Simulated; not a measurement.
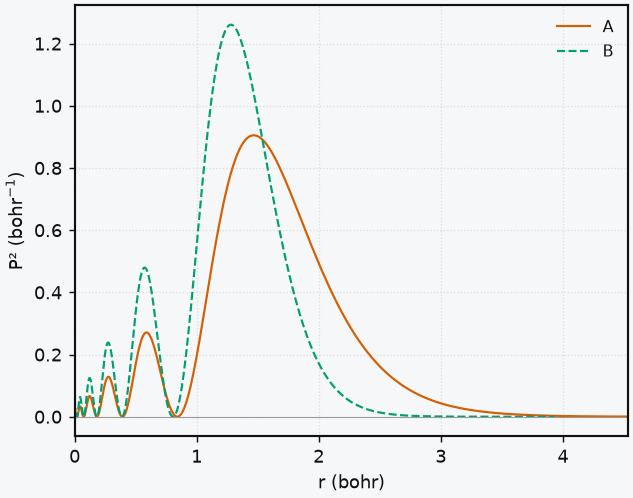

Two charge states of americium were computed: Am in [Rn] 5f7 7s2 (high spin); Am¹⁶⁺ in [Xe] 4f14 5d10 6s1 (high spin). The calculation used the in-house radial solver at this level: non-relativistic Kohn-Sham, LDA (Slater exchange, Perdew-Wang correlation), spin-polarised, spherical densities, point nucleus.

The plot shows P² of the 6s up orbital in both runs.

Which curve belongs to which run?

Answer. A is Am in [Rn] 5f7 7s2 (high spin) (⟨r⟩ = 1.62 bohr, eigenvalue −37.0 eV); B is Am¹⁶⁺ in [Xe] 4f14 5d10 6s1 (high spin) (⟨r⟩ = 1.29 bohr, eigenvalue −270.8 eV). Fewer electrons screen less, so the orbital shrinks.

Run times: of two timed runs behind this, the shorter needed 0.26 s of wall time and the longer 0.32 s, on one thread (processor not recorded).
